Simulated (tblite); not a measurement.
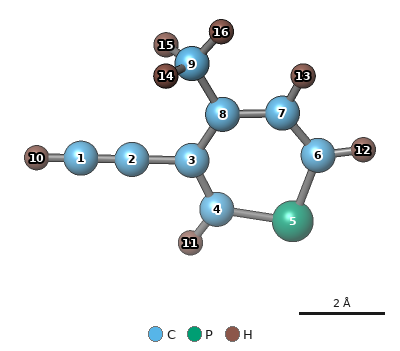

C$_{8}$H$_{7}$P, before the relaxation. A ball-and-stick model, seen at a tilt.

Theory: GFN2-xTB geometry optimisation, gas phase in tblite 0.8.0.

```xyz
16

C     2.6644    1.5846    0.6217
C     1.5499    1.2341    0.2929
C     0.2419    0.8041   -0.0798
C    -0.6080    1.8137   -0.5947
P    -2.3348    1.5287   -1.1386
C    -2.4642   -0.2671   -0.8274
C    -1.4201   -1.0298   -0.3019
C    -0.1312   -0.5502    0.0667
C     0.8571   -1.5596    0.6206
H     3.6280    1.9040    0.9106
H    -0.2510    2.8270   -0.6680
H    -3.4099   -0.7450   -1.0641
H    -1.6362   -2.0945   -0.1466
H     1.1510   -1.2756    1.6329
H     1.7348   -1.6037   -0.0194
H     0.4207   -2.5617    0.6837
```

What does the optimiser find from here?

Answer. The atom that moves furthest after the best rigid fit is H12 (0.097 Å). Largest moves by element: H 0.097 Å, C 0.084 Å, P 0.078 Å. Near-neighbour distances that change, for instance: C4–P5 1.833 → 1.730 Å, C3–C4 1.417 → 1.389 Å, C8–C9 1.517 → 1.498 Å, C6–C7 1.396 → 1.379 Å. Bond angles that change, for instance: C7–C8–C9 117.4° → 120.3°, H14–C9–H15 109.8° → 107.3°, C3–C4–H11 119.8° → 117.3°. Over 23 geometry steps the energy falls by 36.2 kJ/mol. Cost: 0.14 s on 1 thread of Arm Neoverse V2, on a shared host.

Final geometry:

```xyz
16

C     2.6097    1.5645    0.6104
C     1.5145    1.1849    0.2972
C     0.2113    0.7728   -0.0837
C    -0.6411    1.7463   -0.5878
P    -2.2689    1.4937   -1.1161
C    -2.4060   -0.2078   -0.8151
C    -1.4135   -1.0136   -0.2966
C    -0.1479   -0.5754    0.0644
C     0.8559   -1.5390    0.6194
H     3.5685    1.8894    0.8858
H    -0.2556    2.7569   -0.6574
H    -3.3572   -0.6643   -1.0593
H    -1.6362   -2.0653   -0.1595
H     1.1707   -1.2279    1.6156
H     1.7466   -1.5635   -0.0085
H     0.4415   -2.5426    0.6797
```

The end point in the same view:

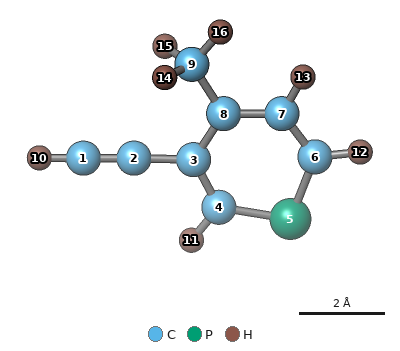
